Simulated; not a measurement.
## Changing one interface of TiC/SiC/NbC

The clean TiC/SiC/NbC junction against two with a changed interface. The lower electrode is TiC rock salt(111), the upper one NbC rock salt(111); the barrier is SiC wurtzite(0001) (whole bilayers). In the first transport cell, after relaxation, the nearest pair of electrode and barrier is Ti–C at 2.09 Å, along the normal, at the lower face and C–Si at 1.87 Å, along the normal, at the upper one. Added layers are forced onto the same net, whatever their own spacing. All share a net of side 3.076 Å, which strains the lower electrode by +0.5 %, the upper one by -3.3 % and the barrier by -0.4 %, against typed lattice constants near PBE's. The first steps treat the bulk electrodes alone.

Program: an electronic-structure code. Level of theory: PBE DFT, plane waves, PAW files, in the first sound run; inputs show where later runs differ. Results are calculated unless marked as measured.

**1. The starting structure**

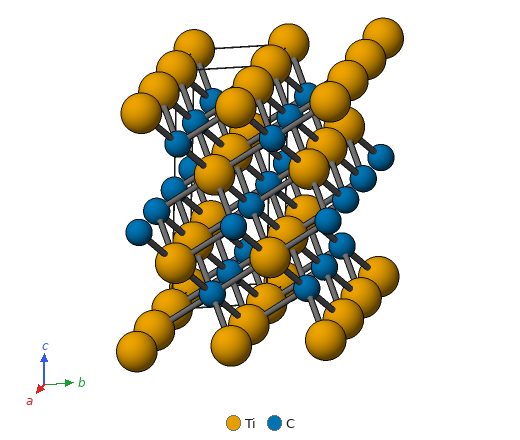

The cell as given, slightly off an axis (titanium orange, carbon blue). 3×2×1 cells are drawn. Bonds to atoms that aren't drawn are left out. Some periodic images of atoms are drawn too.

**2. Layer spacing of the electrode, electrode TiC rock salt(111)**

The electrode is held to the junction's net and relaxed along the normal; its spacing is used for the ideal lead layers.

Contents of input.yaml:

```yaml
crystal:
  lattice:
    - [3.076, 0.0, 0.0]
    - [-1.538, 2.663894142, 0.0]
    - [0.0, 0.0, 7.4753846804]
  atoms:
    - { symbol: Ti, position: [0.0, 0.0, 0.0] }
    - { symbol: C, position: [0.3333333333, 0.6666666667, 0.1666666667] }
    - { symbol: Ti, position: [0.6666666667, 0.3333333333, 0.3333333333] }
    - { symbol: C, position: [0.0, 0.0, 0.5] }
    - { symbol: Ti, position: [0.3333333333, 0.6666666667, 0.6666666667] }
    - { symbol: C, position: [0.6666666667, 0.3333333333, 0.8333333333] }
kpoints:
  mp_grid: { grid: [12, 12, 4] }
scf:
  occupations: { method: fermi_dirac, width: 0.1 }
  max_iter: 150
hamiltonian:
  xc: pbe
relax:
  f_tol: 0.01
  max_steps: 40
  cell: { fix: [a, b, angles] }
```

The run is started by

```console
$ dft run input.yaml --threads 4 --pin off --max-ram 12288MiB --backend cpu --events-out ev --progress --plain --runs-dir out
```

Numbers of over 12 decimals in the logs are rounded to 6 here.

The log of the run:

```text
Engine: dft, aarch64-unknown-linux-gnu
Pseudopotentials: kind: paw
Pseudopotential: Ti, paw, valence charge 12, recommended cutoff 420 eV (normal), Ti.paw
Pseudopotential: C, paw, valence charge 4, recommended cutoff 420 eV (normal), C.paw
Functional definition: PBE
  parameter kappa = 0.804
  parameter beta = 0.066725
  exchange = pbe_x(kappa = kappa, mu = beta*pi^2/3)
  correlation = pbe_c(beta = beta)
Crystal: 6 atoms, lattice volume = 61.254 Å³
Basis set: ecut = 420 eV, 1213 PW (Γ), exchange–correlation on 48×48×100 points (8 copies of the dense FFT grid, shifted against one another)
Bands: 30, of which v1, the nominal top of the filled ones, is band 24 counted from 1 (23 counted from 0)
Symmetry: 36 space group operations
Space group: R-3m (ITA 166), of the structure as read, at distance tolerance 3.9e-5 Å
k-points: 69 of 576
Non-local potential: Ti, projectors of the file, l = 0: 3, l = 1: 2, l = 2: 3, l = 3: 1
Non-local potential: C, projectors of the file, l = 0: 2, l = 1: 2, l = 2: 1
PAW form: soft (Blöchl's): semilocal exchange-correlation on the pseudo side does not see the compensation charge
PAW one-centre angular grid: Ti, 590 points (default); XC on 64 Gauss nodes
PAW one-centre angular grid: C, 110 points (default); XC on 64 Gauss nodes
Initial density: superposition of atomic densities (neutral atoms: chi_scale 0, normalization atom), corrected by the library's trained network
Initial wavefunctions: pseudopotential atomic-orbital guess
Functional: x = pbe(κ = 0.804, μ = 0.219515), c = pbe(β = 0.066725)
SCF iter   1: F=—  HF=-8256.828876 eV  |F-HF|=—  |Δ(HF+E_count)|=         —  Δρ=3.69e-3  dr2=5.73e-3  ethr=1.77e-3  ⟨swp⟩=4.0  Hψ=7712  notcnv=0
preconditioner: auto → Kerker (q_TF=auto, 2.620 Å⁻¹)  [metal: Δε(μ)=0.030 eV  Ē_g=6.736 eV  σ=0.100 eV  W_gap=0.08  n_scr=24 (ndim 8)  ℏωp=23.2 eV  f_vac=0.000  D(μ)=0.88/eV (n_scr^D=2)]
SCF iter   2: F=—  HF=-8256.827680 eV  |F-HF|=—  |Δ(HF+E_count)|=   1.20e-3  Δρ=1.76e-3  dr2=8.62e-4  ethr=1.19e-5  ⟨swp⟩=2.3  Hψ=3235  notcnv=0
SCF iter   3: F=—  HF=-8256.827721 eV  |F-HF|=—  |Δ(HF+E_count)|=   4.08e-5  Δρ=9.82e-4  dr2=2.85e-4  ethr=1.80e-6  ⟨swp⟩=2.2  Hψ=2495  notcnv=0
SCF iter   4: F=—  HF=-8256.827729 eV  |F-HF|=—  |Δ(HF+E_count)|=   7.92e-6  Δρ=1.24e-4  dr2=7.38e-6  ethr=5.94e-7  ⟨swp⟩=2.4  Hψ=2718  notcnv=0
SCF iter   5: F=—  HF=-8256.827711 eV  |F-HF|=—  |Δ(HF+E_count)|=   1.82e-5  Δρ=2.36e-5  dr2=1.87e-7  ethr=1.54e-8  ⟨swp⟩=2.0  Hψ=2895  notcnv=0
SCF iter   6: F=-8256.827711 eV  HF=-8256.827711 eV  |F-HF|=1.65e-9  |Δ(HF+E_count)|=   7.29e-9  Δρ=7.47e-6  dr2=2.21e-8  ethr=2.08e-10  ⟨swp⟩=4.0  Hψ=6169  notcnv=0
SCF 1 converged in 6 iterations: F = -8256.827711 eV  dr2 = 2.21e-8
  greatest PAW one-centre occupation: 0.999 electrons in one spin orbital (limit 2), on the Ti atom at site 4 (counted from 0), in its partial waves of l = 0
relax step   1: F+E_penalty+E_count = -8256.82771062 eV  Δ(F+E_penalty+E_count) = +0.000e0 eV  max|allowed force component| = 8.537e-26 eV/Å  Δτ_max = 0.0000 Å  P = -0.951 GPa  Ω = 61.254 Å³  fix = [a, b, alpha, beta, gamma]  reactions: a -1.830, b -1.830 GPa  (6 SCF iters, dr2 threshold 1.00e-7 eV, accepted)
Crystal: 6 atoms, lattice volume = 61.389 Å³
Initial density: handed on by an earlier stage of this run
Initial wavefunctions: those handed on with the density
iter 1 solved again at ethr=4.76e-7 eV; its pass at ethr=3.10e-3 eV (dr2=2.28e-4 eV) is discarded
SCF iter   1: F=—  HF=-8256.827774 eV  |F-HF|=—  |Δ(HF+E_count)|=         —  Δρ=5.35e-4  dr2=2.13e-4  ethr=4.76e-7  ⟨swp⟩=2.0  Hψ=10410  notcnv=0
preconditioner: auto → Kerker (q_TF=auto, 2.619 Å⁻¹)  [metal: Δε(μ)=0.041 eV  Ē_g=6.743 eV  σ=0.100 eV  W_gap=0.10  n_scr=24 (ndim 8)  ℏωp=23.2 eV  f_vac=0.000  D(μ)=0.87/eV (n_scr^D=2)]
SCF iter   2: F=—  HF=-8256.827731 eV  |F-HF|=—  |Δ(HF+E_count)|=   4.27e-5  Δρ=1.85e-4  dr2=1.40e-5  ethr=4.44e-7  ⟨swp⟩=2.0  Hψ=2903  notcnv=0
SCF iter   3: F=—  HF=-8256.827729 eV  |F-HF|=—  |Δ(HF+E_count)|=   1.77e-6  Δρ=9.00e-5  dr2=3.32e-6  ethr=2.91e-8  ⟨swp⟩=2.9  Hψ=3884  notcnv=0
SCF iter   4: F=-8256.827729 eV  HF=-8256.827729 eV  |F-HF|=6.51e-8  |Δ(HF+E_count)|=   3.73e-7  Δρ=2.01e-5  dr2=1.88e-7  ethr=1.25e-9  ⟨swp⟩=2.9  Hψ=7108  notcnv=0
SCF 2 converged in 4 iterations: F = -8256.827729 eV  dr2 = 1.88e-7
relax step   2: F+E_penalty+E_count = -8256.82772902 eV  Δ(F+E_penalty+E_count) = -1.840e-5 eV  max|allowed force component| = 1.117e-25 eV/Å  Δτ_max = 0.0000 Å  P = -1.494 GPa  Ω = 61.389 Å³  energy of the carried Pulay correction = -2.254e-4 eV  fix = [a, b, alpha, beta, gamma]  reactions: a -2.128, b -2.128 GPa  (4 SCF iters, dr2 threshold 6.00e-7 eV, accepted)
Crystal: 6 atoms, lattice volume = 61.360 Å³
iter 1 solved again at ethr=2.21e-8 eV; its pass at ethr=3.10e-3 eV (dr2=1.06e-5 eV) is discarded
SCF iter   1: F=—  HF=-8256.827806 eV  |F-HF|=—  |Δ(HF+E_count)|=         —  Δρ=1.15e-4  dr2=9.91e-6  ethr=2.21e-8  ⟨swp⟩=2.0  Hψ=10278  notcnv=0
preconditioner: auto → Kerker (q_TF=auto, 2.619 Å⁻¹)  [metal: Δε(μ)=0.045 eV  Ē_g=6.750 eV  σ=0.100 eV  W_gap=0.11  n_scr=24 (ndim 8)  ℏωp=23.2 eV  f_vac=0.000  D(μ)=0.87/eV (n_scr^D=2)]
SCF iter   2: F=—  HF=-8256.827799 eV  |F-HF|=—  |Δ(HF+E_count)|=   7.14e-6  Δρ=3.34e-5  dr2=4.59e-7  ethr=2.07e-8  ⟨swp⟩=2.0  Hψ=2903  notcnv=0
SCF iter   3: F=-8256.827799 eV  HF=-8256.827799 eV  |F-HF|=1.26e-8  |Δ(HF+E_count)|=   6.15e-8  Δρ=1.41e-5  dr2=6.25e-8  ethr=2.64e-10  ⟨swp⟩=4.0  Hψ=6156  notcnv=0
SCF 3 converged in 3 iterations: F = -8256.827799 eV  dr2 = 6.25e-8
relax step   3: F+E_penalty+E_count = -8256.82779881 eV  Δ(F+E_penalty+E_count) = -6.979e-5 eV  max|allowed force component| = 7.640e-26 eV/Å  Δτ_max = 0.0000 Å  P = -1.377 GPa  Ω = 61.360 Å³  energy of the carried Pulay correction = -1.764e-4 eV  fix = [a, b, alpha, beta, gamma]  reactions: a -2.064, b -2.064 GPa  (3 SCF iters, dr2 threshold 1.27e-7 eV, accepted)
Basis set: ecut = 420 eV, 1213 PW (Γ), exchange–correlation on 48×48×108 points (8 copies of the dense FFT grid, shifted against one another)
Initial wavefunctions: pseudopotential atomic-orbital guess (no wavefunctions were taken with the density)
iter 1 solved again at ethr=3.49e-8 eV; its pass at ethr=3.10e-3 eV (dr2=1.67e-5 eV) is discarded
SCF iter   1: F=—  HF=-8256.828063 eV  |F-HF|=—  |Δ(HF+E_count)|=         —  Δρ=1.82e-5  dr2=8.56e-8  ethr=3.49e-8  ⟨swp⟩=3.2  Hψ=12232  notcnv=0
preconditioner: auto → Kerker (q_TF=auto, 2.619 Å⁻¹)  [metal: Δε(μ)=0.044 eV  Ē_g=6.749 eV  σ=0.100 eV  W_gap=0.11  n_scr=24 (ndim 8)  ℏωp=23.2 eV  f_vac=0.000  D(μ)=0.87/eV (n_scr^D=2)]
SCF iter   2: F=—  HF=-8256.827996 eV  |F-HF|=—  |Δ(HF+E_count)|=   6.71e-5  Δρ=9.88e-6  dr2=2.30e-8  ethr=1.78e-10  ⟨swp⟩=2.2  Hψ=3047  notcnv=0
SCF iter   3: F=—  HF=-8256.827996 eV  |F-HF|=—  |Δ(HF+E_count)|=   1.02e-8  Δρ=3.61e-6  dr2=8.63e-9  ethr=4.78e-11  ⟨swp⟩=2.0  Hψ=3498  notcnv=0
SCF iter   4: F=—  HF=-8256.827996 eV  |F-HF|=—  |Δ(HF+E_count)|=   1.57e-9  Δρ=6.60e-7  dr2=1.39e-10  ethr=1.80e-11  ⟨swp⟩=2.0  Hψ=2840  notcnv=0
SCF iter   5: F=-8256.827996 eV  HF=-8256.827996 eV  |F-HF|=5.46e-12  |Δ(HF+E_count)|=  3.09e-11  Δρ=1.40e-7  dr2=1.09e-11  ethr=1.00e-12  ⟨swp⟩=4.0  Hψ=6392  notcnv=0
SCF 4 converged in 5 iterations: F = -8256.827996 eV  dr2 = 1.09e-11
relax step   4: F+E_penalty+E_count = -8256.82799582 eV  Δ(F+E_penalty+E_count) = -1.970e-4 eV  max|allowed force component| = 3.519e-28 eV/Å  Δτ_max = 0.0000 Å  P = -1.373 GPa  Ω = 61.360 Å³  fix = [a, b, alpha, beta, gamma]  reactions: a -2.062, b -2.062 GPa  stress off target by 5.72e-3 GPa on what of the cell is left free  SCF on the basis re-selected at this cell (its energy is not comparable with the rows above)  (5 SCF iters)
basis re-selected at this cell: Δ(F+E_penalty+E_count) = -1.970e-4 eV, ΔP = +0.004 GPa vs the last step (what re-selecting the basis moved, of the pressure what is left beyond the Pulay correction that the steps carried, after the strain that the cell walked since its last selection, with what the two solves' SCF thresholds leave and, on support functions, any second-order correction that the steps lacked; it is no measure of the basis error at this ecutwfc). The dense FFT grid was sized anew with the basis: this SCF ran on 24×24×54 points, the steps before it on 24×24×50, so part of this shift can come from that change (see relax.cell in the input reference). [rest of the remark cut]
SCF converged after 5 iterations
Free energy (F): -8256.827996 eV
Harris-Foulkes:  -8256.827996 eV  (|F-HF|=5.46e-12)
Internal energy: -8256.798221 eV  (E = F + TS)
E sigma→0 (E₀):  -8256.813108 eV
Entropy (-TS):   -0.029775 eV (-4.963 meV/atom)
Fermi energy:    14.594438 eV
--- Per-component energies (eV) ---
  E_band       = -338.366773
  E_kinetic    = 1085.760465
  E_local      = -2338.281878  (includes V_loc(G=0)·N_el)
  E_nonlocal   = 95.793379
  E_hartree    = 947.818342
  E_xc         = -441.897454
  E_vxc        = -551.814733  (∫ρ·V_xc dr)
  E_paw        = -3435.570505  (= ΣΔE_a)
  E_vpaw       = -525.461243  (= ΣTr[D̂ρ^β])
  E_aug_tail   = 0.000508  (compensation charges beyond the density's cutoff)
  E_ewald      = -4170.421077
  E_smearing   = -0.029775  (= −TS)
  E_closure    = -0.000000  (closes the sum)
  Σ components = -8256.827996   (vs F -8256.827996, Δ=0.00e0)
--- Forces (eV/Å), atoms counted from 1 ---
  atom   1  Ti    -0.00000000     0.00000000     0.00000000
  atom   2  C     -0.00000000     0.00000000     0.00000000
  atom   3  Ti    -0.00000000     0.00000000     0.00000000
  atom   4  C     -0.00000000     0.00000000     0.00000000
  atom   5  Ti     0.00000000     0.00000000     0.00000000
  atom   6  C     -0.00000000     0.00000000    -0.00000000
  max |Σ_I F_I| component: 1.38e-27 eV/Å
--- Stress (GPa, compression-positive) ---
       -2.062459      -0.000000       0.000000
        0.000000      -2.062459       0.000000
        0.000000       0.000000       0.005722
  P = ⅓ Tr σ = -1.3731 GPa (-13.731 kbar)
--- Relaxed structure (3 steps of the walk, 3 accepted, 1 SCFs on fresh bases) ---
  F+E_penalty+E_count = -8256.82799582 eV   max|allowed force component| = 3.519e-28 eV/Å   (the final SCF, on the basis selected at the relaxed cell)
  cell:  # Å, volume = 61.3595 Å³
    - [3.076000, 0, 0]
    - [-1.538000, 2.663894, 0]
    - [0, 0, 7.488219]
  atoms:
    - { symbol: Ti, position: [0, 0, 0] }
    - { symbol: C, position: [0.333333, 0.666667, 0.166667] }
    - { symbol: Ti, position: [0.666667, 0.333333, 0.333333] }
    - { symbol: C, position: [0, 0, 0.5] }
    - { symbol: Ti, position: [0.333333, 0.666667, 0.666667] }
    - { symbol: C, position: [0.666667, 0.333333, 0.833333] }
```

Run time: 5.5 s. Hardware: 4 threads of Arm Neoverse V2, shared host; peak memory 0.43 GiB; 20 s of CPU time.

Step by step:

```
step  energy less that of the first step (eV)  largest force component (eV/Å)  pressure (GPa)  volume (Å³)
   1                                   0.0000                          0.0000           -0.95        61.25
   2                                   0.0000                          0.0000           -1.49        61.39
   3                                  -0.0001                          0.0000           -1.38        61.36
  4*                                  -0.0003                          0.0000           -1.37        61.36
```

Relaxation steps marked * repeat the geometry before them on a plane-wave basis chosen anew for their cell, so energy and pressure can jump there.

Forces are held to the 36 operations that the run works with; a distortion that breaks them can't arise in this run.

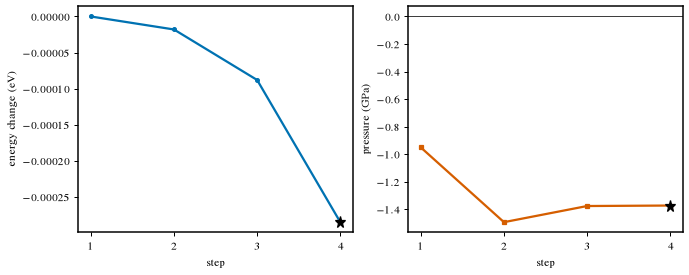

Energy and pressure along the relaxation. Stars mark steps on a basis chosen anew.

```
conventional cell, symmetrised  before  after  change
                         a (Å)   3.076  3.076  -0.0 %
                         b (Å)   3.076  3.076  -0.0 %
                         c (Å)   7.475  7.488  +0.2 %
              volume (Å³/atom)   10.21  10.23  +0.2 %
```

Final coordinates:

```cif
data_structure
_symmetry_space_group_name_H-M 'P 1'
_symmetry_Int_Tables_number 1
_cell_length_a 3.0760
_cell_length_b 3.0760
_cell_length_c 7.4882
_cell_angle_alpha 90.000
_cell_angle_beta 90.000
_cell_angle_gamma 120.000
_cell_volume 61.36
loop_
_atom_site_label
_atom_site_type_symbol
_atom_site_fract_x
_atom_site_fract_y
_atom_site_fract_z
_atom_site_occupancy
Ti1 Ti 0.00000 0.00000 0.00000 1
C2 C 0.33333 0.66667 0.16667 1
Ti3 Ti 0.66667 0.33333 0.33333 1
C4 C 0.00000 0.00000 0.50000 1
Ti5 Ti 0.33333 0.66667 0.66667 1
C6 C 0.66667 0.33333 0.83333 1
```

This step gave:

```yaml
free_energy: -8256.8280 eV
fermi_energy: 14.59 eV
pressure: -1.373 GPa
```

(Part 1 of 8 ends here.)

[Logs are printed without paths, hosts, clocks, repeated set-up lines and the standing remarks that a program may print on its own settings, such as how far it seeks lower states.]

[Hosts, paths, dates, database ids (printed as entryN), source tags and the programs' standing remarks are cut or masked in the printed files.]
